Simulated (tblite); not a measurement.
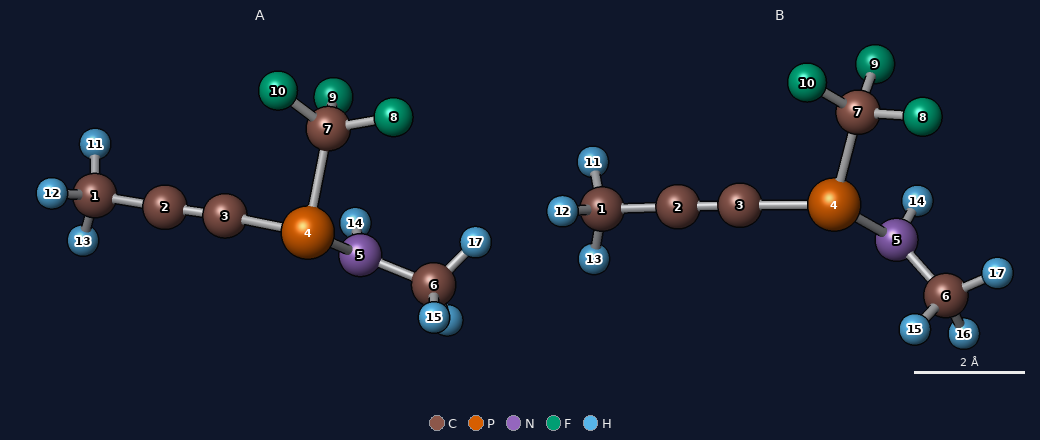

Two geometries of C₅H₇F₃NP, drawn at one scale. One is the start of a relaxation, the other its converged end. The picture is a ball-and-stick view, seen at a tilt.

Computed with GFN2-xTB geometry optimisation, gas phase (tblite). 

### Which one is relaxed?

Structure A is the relaxed one. The atom that moves furthest after the best rigid fit is H14 (0.87 Å). By element the largest moves are H 0.87 Å, F 0.76 Å, P 0.65 Å, N 0.51 Å, C 0.35 Å. Among the contacts that change: P4–N5 1.789 → 1.676 Å, P4–C7 1.839 → 1.934 Å, C3–P4 1.827 → 1.763 Å, C7–F8 1.394 → 1.346 Å. Bond angles that change, for instance: C3–P4–C7 110.0° → 91.8°, N5–P4–C7 113.9° → 100.8°, C3–P4–N5 111.0° → 98.4°. After 115 geometry steps the energy has fallen by 132.8 kJ/mol. The run took 1.4 s on 1 thread of Intel(R) Xeon(R) Platinum 8259CL CPU @ 2.50GHz (shared host).
